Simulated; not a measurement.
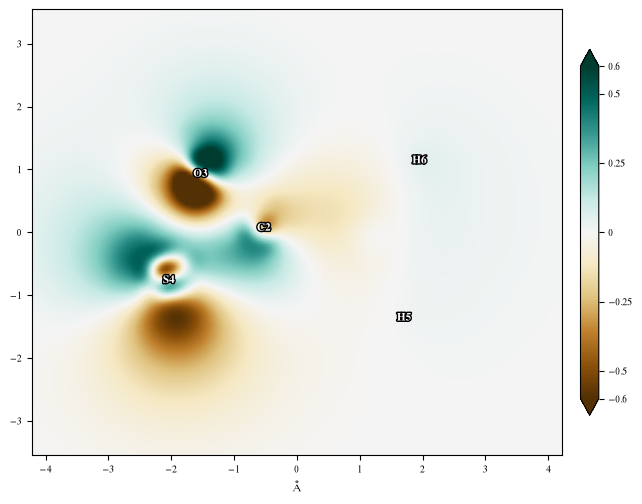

The picture shows: CH$_{2}$OSSi. One frontier orbital on the plane of atoms C2, S4 and O3 (values in Å⁻³ᐟ²; the overall sign is arbitrary).

Geometry: PBE0-D4/def2-TZVP.

Theory: RKS PBE0-D4/def2-TZVPP.

```yaml
atoms:
  - { symbol: Si, position_ang: [0.3013, 1.0099, -0.3633] }
  - { symbol: C, position_ang: [-0.0187, -0.6043, 0.2379] }
  - { symbol: O, position_ang: [0.1470, -1.3729, 1.3086] }
  - { symbol: S, position_ang: [-0.1036, -2.2748, -0.1850] }
  - { symbol: H, position_ang: [-0.3829, 1.1936, -1.6610] }
  - { symbol: H, position_ang: [0.0569, 2.0486, 0.6629] }
```

> Which orbital is it: HOMO or LUMO?

The LUMO, at −2.46 eV. It lies mainly on S4 (about 60 %), O3 (about 25 %) and C2 (about 10 %).

Cost: the PBE0-D4/def2-TZVPP run behind this (6 atoms in its input) took 2.2 s of wall time on 2 threads of Arm Neoverse V2. The host was shared, and the program was a development build.
